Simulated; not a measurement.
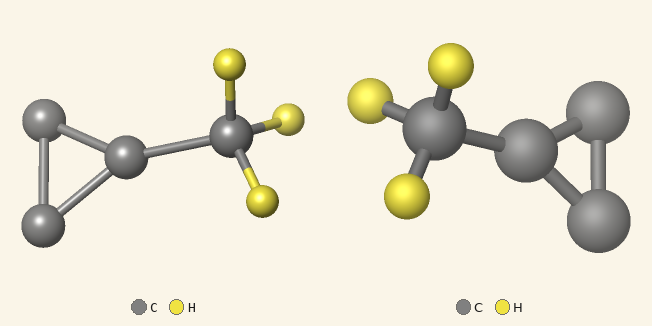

Figure made from data computed with an electronic-structure code.

Two views of one molecule.

The species has charge −1 and is a spin singlet.

Identify the structure.

It has 7 atoms: 4 carbon and 3 hydrogen (C4H3(-)). This geometry has Cs symmetry. Coordination, clear cases only: 1 C tetrahedral.

Run time: the run behind this (7 atoms in its input) took 11 s of wall time on 2 threads of Arm Neoverse V1. The host was shared, so the time is rough. The program was a development build.
